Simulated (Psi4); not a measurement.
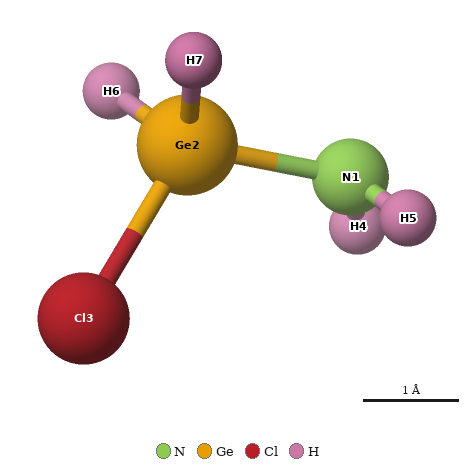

Fig. 1: The structure (ball-and-stick view, seen at a tilt; atoms are numbered from 1 in the order of the input). Sticks mark near contacts.

# Frequency calculation of GeNH4Cl

System: GeNH4Cl, SMILES [NH2][GeH2][Cl].
Method: B3LYP/aug-cc-pVDZ, RKS (Psi4 1.11).

The geometry was optimised with B3LYP/aug-cc-pVDZ.

Input (run_ase.py)
```python
import numpy as np
from ase.calculators.psi4 import Psi4
from ase import Atoms
from ase.vibrations import Vibrations

a = Atoms(['N', 'Ge', 'Cl', 'H', 'H', 'H', 'H'], positions=[
    [-0.809313, 0.555331, -0.745788],
    [0.581268, 0.052771, 0.349921],
    [0.441279, -2.054040, 1.039333],
    [-1.717072, 0.617610, -0.293179],
    [-0.901829, 0.010700, -1.598950],
    [0.531441, 0.907390, 1.622436],
    [1.885616, 0.133003, -0.453487],
])
calc = Psi4(atoms=a, method='b3lyp', basis='aug-cc-pVDZ', memory='1600MB', num_threads=1, charge=0, multiplicity=1, label='psi4-calc')
calc.psi4.set_options({'df_basis_scf': 'def2-universal-jkfit'})
a.calc = calc

vib = Vibrations(a, delta=0.005)
vib.run()
vib.summary()
```

Run on 1 thread of Intel Xeon (Granite Rapids), 32 GiB of memory available, shared host.

Run as:
```bash
python run_ase.py
```

Output
```
gradient() will perform analytic gradient computation.

   => Loading Basis Set <=

    Name: AUG-CC-PVDZ
    Role: ORBITAL
    Keyword: BASIS

         ---------------------------------------------------------
                                   SCF
                              RKS Reference
                        1 Threads,   1525 MiB Core
         ---------------------------------------------------------

  ==> Geometry <==

    Molecular point group: c1
    Full point group: C1

    Geometry (in Angstrom), charge = 0, multiplicity = 1:

       Center              X                  Y                   Z               Mass
    ------------   -----------------  -----------------  -----------------  -----------------
         N           -1.178530743320     1.015986507046    -1.147946519797    14.003074004430
         GE           0.212050256680     0.513426507046    -0.052237519797    73.921177761000
         CL           0.072061256680    -1.593384492954     0.637174480203    34.968852682000
         H           -2.086289743320     1.078265507046    -0.695337519797     1.007825032230
         H           -1.271046743320     0.471355507046    -2.001108519797     1.007825032230
         H            0.162223256680     1.368045507046     1.220277480203     1.007825032230
         H            1.516398256680     0.593658507046    -0.850645519797     1.007825032230

  Running in c1 symmetry.

  Rotational constants: A =      0.41581  B =      0.10438  C =      0.08756 [cm^-1]
  Rotational constants: A =  12465.67050  B =   3129.35482  C =   2625.11146 [MHz]
  Nuclear repulsion =  270.508966522092294

  Charge       = 0
  Multiplicity = 1
  Electrons    = 60
  Nalpha       = 30
  Nbeta        = 30

  ==> Algorithm <==

  SCF Algorithm Type is DF.
  DIIS enabled.
  MOM disabled.
  Fractional occupation disabled.
  Guess Type is SAD.
  Energy threshold   = 1.00e-08
  Density threshold  = 1.00e-08
  Integral threshold = 1.00e-12

  ==> Primary Basis <==

  Basis Set: AUG-CC-PVDZ
    Blend: AUG-CC-PVDZ
    Number of shells: 54
    Number of basis functions: 122
    Number of Cartesian functions: 129
    Spherical Harmonics?: true
    Max angular momentum: 2

  ==> DFT Potential <==

   => LibXC <=

    Version 7.1.2

   => Composite Functional: B3LYP <=

    B3LYP Hyb-GGA Exchange-Correlation Functional

    Deriv               =              1
    GGA                 =           TRUE
    Meta                =          FALSE

    Exchange Hybrid     =           TRUE
    MP2 Hybrid          =          FALSE

   => Exchange Functionals <=

    0.0800   Slater exchange
    0.7200         Becke 88

   => Exact (HF) Exchange <=

    0.2000               HF

   => Correlation Functionals <=

    0.1900   Vosko, Wilk & Nusair (VWN5_RPA)
    0.8100   Lee, Yang & Parr

   => LibXC Density Thresholds  <==

    XC_HYB_GGA_XC_B3LYP:  1.00E-15

   => Molecular Quadrature <=

    Radial Scheme          =       TREUTLER
    Pruning Scheme         =           NONE
    Nuclear Scheme         =       TREUTLER

    Blocking Scheme        =         OCTREE
    BS radius alpha        =              1
    Pruning alpha          =              1
    Radial Points          =             75
    Spherical Points       =            302
    Total Points           =         153441
    Total Blocks           =           1208
    Max Points             =            255
    Max Functions          =            122
    Weights Tolerance      =       1.00E-15

   => Loading Basis Set <=

    Name: DEF2-UNIVERSAL-JKFIT
    Role: JKFIT
    Keyword: DF_BASIS_SCF

  ==> Integral Setup <==

  DFHelper Memory: AOs need 0.066 GiB; user supplied 0.609 GiB.
  SCF_SUBTYPE=INCORE selected. In-core MEM_DF algorithm will be used.
  Using in-core AOs.

  ==> MemDFJK: Density-Fitted J/K Matrices <==

    J tasked:                   Yes
    K tasked:                   Yes
    wK tasked:                   No
    Memory [MiB]:               623
    Algorithm:                 Core
    Schwarz Cutoff:           1E-12
    Mask sparsity (%):       0.0000
    Fitting Condition:        1E-10

   => Auxiliary Basis Set <=

  Basis Set: DEF2-UNIVERSAL-JKFIT
    Blend: DEF2-UNIVERSAL-JKFIT
    Number of shells: 147
    Number of basis functions: 543
    Number of Cartesian functions: 699
    Spherical Harmonics?: true
    Max angular momentum: 5

  Cached 100.0% of DFT collocation blocks in 0.508 [GiB].

  Minimum eigenvalue in the overlap matrix is 5.6601652560E-04.
  Reciprocal condition number of the overlap matrix is 6.2423327725E-05.
    Using symmetric orthogonalization.

  ==> Pre-Iterations <==

  SCF Guess: Superposition of Atomic Densities via on-the-fly atomic UHF (no occupation information).

   -------------------------
    Irrep   Nso     Nmo
   -------------------------
     A        122     122
   -------------------------
    Total     122     122
   -------------------------

  ==> Iterations <==

                           Total Energy        Delta E     RMS |[F,P]|

   @DF-RKS iter SAD: -2590.78139460435341   -2.59078e+03   0.00000e+00
   @DF-RKS iter   1: -2593.55783510134961   -2.77644e+00   1.15693e-02 DIIS/ADIIS
   @DF-RKS iter   2: -2592.86557712592230    6.92258e-01   1.53898e-02 DIIS/ADIIS
   @DF-RKS iter   3: -2594.38498795977057   -1.51941e+00   3.31510e-03 DIIS/ADIIS
   @DF-RKS iter   4: -2594.44798709501720   -6.29991e-02   1.40452e-03 DIIS/ADIIS
   @DF-RKS iter   5: -2594.46045102492099   -1.24639e-02   2.28300e-04 DIIS/ADIIS
   @DF-RKS iter   6: -2594.46092460773298   -4.73583e-04   5.32899e-05 DIIS
   @DF-RKS iter   7: -2594.46094522312387   -2.06154e-05   1.72756e-05 DIIS
   @DF-RKS iter   8: -2594.46094788714936   -2.66403e-06   2.52012e-06 DIIS
   @DF-RKS iter   9: -2594.46094794801957   -6.08702e-08   4.72723e-07 DIIS
   @DF-RKS iter  10: -2594.46094794982037   -1.80080e-09   6.24256e-08 DIIS
   @DF-RKS iter  11: -2594.46094794985584   -3.54703e-11   1.35301e-08 DIIS
   @DF-RKS iter  12: -2594.46094794985493    9.09495e-13   3.83365e-09 DIIS
  Energy and wave function converged.

  ==> Post-Iterations <==

   Electrons on quadrature grid:
      Ntotal   =   59.9999762944 ; deviation = -2.371e-05

    Orbital Energies [Eh]
    ---------------------

    Doubly Occupied:

       1A   -398.824152     2A   -101.525211     3A    -49.864025
       4A    -44.386774     5A    -44.385594     6A    -44.385419
       7A    -14.341226     8A     -9.442923     9A     -7.203110
      10A     -7.196981    11A     -7.196775    12A     -6.280793
      13A     -4.453964    14A     -4.450544    15A     -4.449447
      16A     -1.272420    17A     -1.271501    18A     -1.269186
      19A     -1.266892    20A     -1.266754    21A     -0.864196
      22A     -0.801620    23A     -0.567719    24A     -0.502141
      25A     -0.410259    26A     -0.378640    27A     -0.375368
      28A     -0.316785    29A     -0.306556    30A     -0.284299

    Virtual:

      31A     -0.026840    32A     -0.023565    33A     -0.001987
      34A      0.014756    35A      0.021320    36A      0.036267
      37A      0.038041    38A      0.053101    39A      0.057838
      40A      0.067942    41A      0.084872    42A      0.090571
      43A      0.093335    44A      0.109768    45A      0.122074
      46A      0.132958    47A      0.135120    48A      0.140293
      49A      0.148951    50A      0.150714    51A      0.182064
      52A      0.190921    53A      0.201844    54A      0.216516
      55A      0.246674    56A      0.251202    57A      0.297488
      58A      0.302832    59A      0.310992    60A      0.315101
      61A      0.339415    62A      0.356732    63A      0.386957
      64A      0.402733    65A      0.404134    66A      0.413516
      67A      0.428021    68A      0.437076    69A      0.441975
      70A      0.445654    71A      0.473148    72A      0.507440
      73A      0.515214    74A      0.518116    75A      0.539125
      76A      0.544632    77A      0.566681    78A      0.591606
      79A      0.610581    80A      0.622192    81A      0.685038
      82A      0.710412    83A      0.739560    84A      0.753118
      85A      0.794570    86A      0.847783    87A      0.852986
      88A      0.890634    89A      0.894064    90A      0.930175
      91A      0.959172    92A      0.984453    93A      1.053099
      94A      1.074021    95A      1.136398    96A      1.150433
      97A      1.208422    98A      1.215700    99A      1.273588
     100A      1.292669   101A      1.317078   102A      1.428985
     103A      1.603886   104A      1.616121   105A      1.650328
     106A      1.710079   107A      1.743958   108A      1.765858
     109A      1.780795   110A      1.851964   111A      1.937618
     112A      1.954422   113A      2.005699   114A      2.030717
     115A      2.092225   116A      2.105480   117A      2.188800
     118A      2.409495   119A      2.423211   120A      2.535349
     121A      2.914937   122A      3.150944

    Final Occupation by Irrep:
              A
    DOCC [    30 ]
    NA   [    30 ]
    NB   [    30 ]

  @DF-RKS Final Energy: -2594.46094794985493

   => Energetics <=

    Nuclear Repulsion Energy =            270.5089665220922939
    One-Electron Energy =               -4145.1257911668471934
    Two-Electron Energy =                1373.3145083812319172
    DFT Exchange-Correlation Energy =     -93.1586316863316881
    Empirical Dispersion Energy =           0.0000000000000000
    VV10 Nonlocal Energy =                  0.0000000000000000
    Total Energy =                      -2594.4609479498549263

Computation Completed

Properties will be evaluated at   0.000000,   0.000000,   0.000000 [a0]

Properties computed using the SCF density matrix

 Multipole Moments:

 ------------------------------------------------------------------------------------
     Multipole            Electronic (a.u.)      Nuclear  (a.u.)        Total (a.u.)
 ------------------------------------------------------------------------------------

 L = 1.  Multiply by 2.5417464519 to convert [e a0] to [Debye]
 Dipole X            :          3.3855175           -3.6240801           -0.2385626
 Dipole Y            :          0.6760370           -0.0654933            0.6105437
 Dipole Z            :          1.9256360           -2.2715910           -0.3459550
 Magnitude           :                                                    0.7411886

 ------------------------------------------------------------------------------------

	total time  =          7 seconds =       0.12 minutes

         ------------------------------------------------------------
                                   SCF GRAD
         ------------------------------------------------------------

  ==> Geometry <==

    Molecular point group: c1
    Full point group: C1

    Geometry (in Angstrom), charge = 0, multiplicity = 1:

       Center              X                  Y                   Z               Mass
    ------------   -----------------  -----------------  -----------------  -----------------
         N           -1.178530743320     1.015986507046    -1.147946519797    14.003074004430
         GE           0.212050256680     0.513426507046    -0.052237519797    73.921177761000
         CL           0.072061256680    -1.593384492954     0.637174480203    34.968852682000
         H           -2.086289743320     1.078265507046    -0.695337519797     1.007825032230
         H           -1.271046743320     0.471355507046    -2.001108519797     1.007825032230
         H            0.162223256680     1.368045507046     1.220277480203     1.007825032230
         H            1.516398256680     0.593658507046    -0.850645519797     1.007825032230

  Nuclear repulsion =  270.508966522092237

  ==> Basis Set <==

  Basis Set: AUG-CC-PVDZ
    Blend: AUG-CC-PVDZ
    Number of shells: 54
    Number of basis functions: 122
    Number of Cartesian functions: 129
    Spherical Harmonics?: true
    Max angular momentum: 2

  ==> DFJKGrad: Density-Fitted SCF Gradients <==

    Gradient:                    1
    J tasked:                  Yes
    K tasked:                  Yes
    wK tasked:                  No
    Integrals threads:           1
    Memory [MiB]:             1144
    Schwarz Cutoff:          1E-12
    Fitting Condition:       1E-10

   => Auxiliary Basis Set <=

  Basis Set: DEF2-UNIVERSAL-JKFIT
    Blend: DEF2-UNIVERSAL-JKFIT
    Number of shells: 147
    Number of basis functions: 543
    Number of Cartesian functions: 699
    Spherical Harmonics?: true
    Max angular momentum: 5

  ==> DFT Potential <==

   => LibXC <=

    Version 7.1.2

   => Composite Functional: B3LYP <=

    B3LYP Hyb-GGA Exchange-Correlation Functional

    Deriv               =              1
    GGA                 =           TRUE
    Meta                =          FALSE

    Exchange Hybrid     =           TRUE
    MP2 Hybrid          =          FALSE

   => Exchange Functionals <=

    0.0800   Slater exchange
    0.7200         Becke 88

   => Exact (HF) Exchange <=

    0.2000               HF

   => Correlation Functionals <=

    0.1900   Vosko, Wilk & Nusair (VWN5_RPA)
    0.8100   Lee, Yang & Parr

   => LibXC Density Thresholds  <==

    XC_HYB_GGA_XC_B3LYP:  1.00E-15

   => Molecular Quadrature <=

    Radial Scheme          =       TREUTLER
    Pruning Scheme         =           NONE
    Nuclear Scheme         =       TREUTLER

    Blocking Scheme        =         OCTREE
    BS radius alpha        =              1
    Pruning alpha          =              1
    Radial Points          =             75
    Spherical Points       =            302
    Total Points           =         153441
    Total Blocks           =           1208
    Max Points             =            255
    Max Functions          =            122
    Weights Tolerance      =       1.00E-15

  -Total Gradient:
     Atom            X                  Y                   Z
    ------   -----------------  -----------------  -----------------
       1       -0.000180606613    -0.000493800913     0.000239923701
       2        0.000250163925     0.000115939634    -0.000913417382
       3       -0.000090875108    -0.000099349609    -0.000037876534
       4        0.000063821086     0.000673558440     0.000147382423
       5        0.000470327377    -0.000276240806     0.000071038247
       6        0.000078744269    -0.000168591349     0.000010104191
       7       -0.000608955257     0.000245819383     0.000477053084

	total time  =          3 seconds =       0.05 minutes
```

Standard output
```
---------------------
  #    meV     cm^-1
---------------------
  0    2.0i     15.8i
  1    1.2i      9.7i
  2    0.1i      0.8i
  3    0.0i      0.2i
  4    0.0i      0.1i
  5    1.1       9.1
  6   21.4     173.0
  7   29.8     240.6
  8   46.6     375.7
  9   59.4     478.9
 10   67.9     547.9
 11   83.2     670.9
 12   85.2     687.4
 13   97.4     785.4
 14  104.3     841.0
 15  116.3     937.9
 16  194.0    1565.0
 17  267.2    2155.4
 18  269.2    2171.4
 19  436.4    3519.5
 20  448.6    3618.4
---------------------
Zero-point energy: 1.164 eV
```

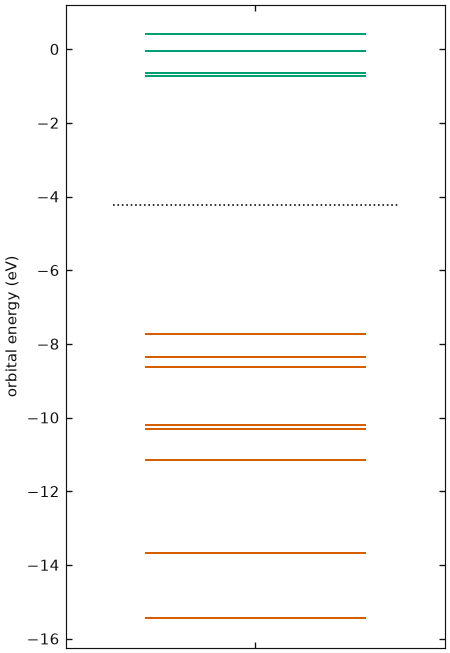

Fig. 2: Orbital energies near the frontier; the dotted line parts filled from empty levels, and levels within 0.02 eV of each other stand side by side. Highest filled −7.74 eV, lowest empty −0.73 eV, 7.01 eV apart.

Summary

```json
{"quantity": "outcome", "value": "converged"}
{"quantity": "total energy", "value": "−2594.460950 hartree"}
{"quantity": "basis functions", "value": "122"}
{"quantity": "HOMO", "value": "−7.74 eV"}
{"quantity": "LUMO", "value": "−0.73 eV"}
{"quantity": "dipole moment", "value": "1.88 D"}
{"quantity": "wall time", "value": "6.7 min"}
{"quantity": "peak memory", "value": "1.9 GiB"}
```
